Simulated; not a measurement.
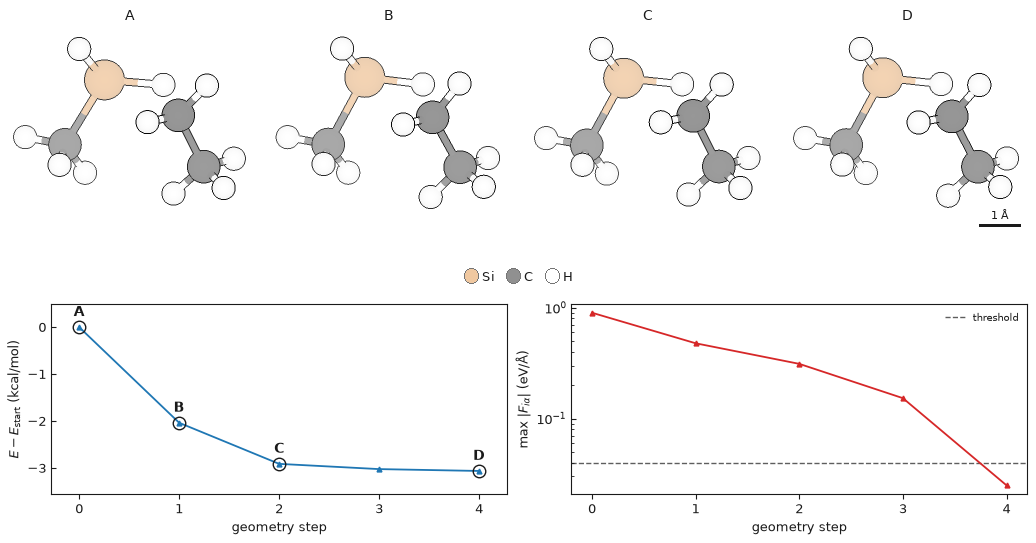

Frames of a constrained relaxation of C3H10Si, marked on the history of the run. The picture is a ball-and-stick view, seen at a tilt.

The reaction that was planned forms C2–H4 and breaks Si1–C2, Si1–H4 (atoms numbered from 1 in input order).

Computed with RKS PBE0-D4/def2-SVP. Set-up: held fixed: the distance between atoms 2 (C) and 4 (H), the distance between atoms 1 (Si) and 2 (C), the distance between atoms 1 (Si) and 4 (H), counting from 1; force threshold 0.04 eV/Å; at most 150 steps.

**What happens along the run?**

The largest move after the best rigid fit is that of an H atom, 0.16 Å. By element the largest moves are H 0.16 Å, C 0.12 Å, Si 0.11 Å. Some distances before and after: H–Si 1.464 → 1.508 Å, C–H 1.087 → 1.101 Å, C–Si 1.897 → 1.905 Å. Bond angles that change, for instance: H–Si–H 113.2° → 105.9°, H–Si–C 116.9° → 112.2°, C–C–H 112.8° → 115.6°. After 4 geometry steps the energy has fallen by 3.06 kcal/mol. Largest force component left free by the constraints: 0.9 eV/Å at the start, 0.025 eV/Å at the end. Cost: 7 s on 4 threads of Arm Neoverse V2, with other jobs on the host. From step 0 to 1: an H atom moves most (0.18 Å), energy −2.04 kcal/mol. From step 1 to 2: an H atom moves most (0.12 Å), energy −0.87 kcal/mol. From step 2 to 4: an H atom moves most (0.05 Å), energy −0.15 kcal/mol.

```csv
step,"E − E(0), kcal/mol","largest force component, eV/Å"
0,0.00,0.9005
1,-2.04,0.4775
2,-2.91,0.3113
3,-3.02,0.1526
4,-3.06,0.0249
```
